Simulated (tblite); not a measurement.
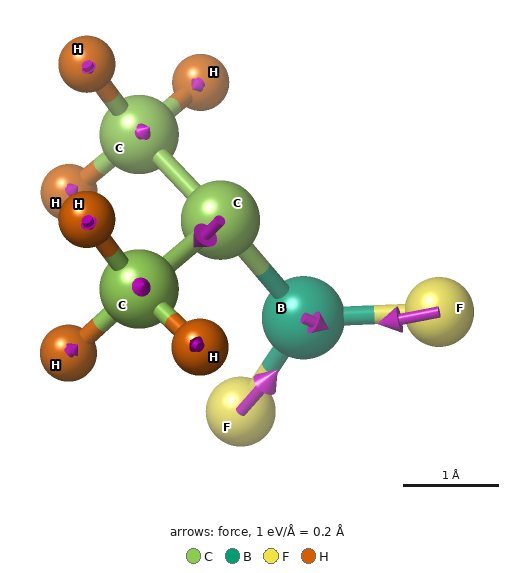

Starting geometry of C3H6BF2 (multiplicity 2) with the computed forces as purple arrows. The picture is a ball-and-stick view, seen from a free direction.

Method: GFN2-xTB geometry optimisation, gas phase (tblite 0.8.0). 

Is this structure relaxed? If not, where do the atoms go?

Answer. It isn't relaxed: the largest force vector, on an F atom, is 3.48 eV/Å. The final displacements follow the starting forces only in part (cosine between the two patterns 0.54). The atom that moves furthest after the best rigid fit is an F atom (1.94 Å). By element the largest moves are F 1.94 Å, H 0.66 Å, C 0.51 Å, B 0.14 Å. Some distances before and after: B–F 1.451 → 1.334 Å, B–F 1.430 → 1.334 Å, B–C 1.603 → 1.514 Å, C–C 1.543 → 1.487 Å. Bond angles that change, for instance: C–C–B 110.9° → 121.7°, F–B–F 119.9° → 113.7°, C–C–C 111.4° → 116.5°. After 97 geometry steps the energy has fallen by 1.548 eV.
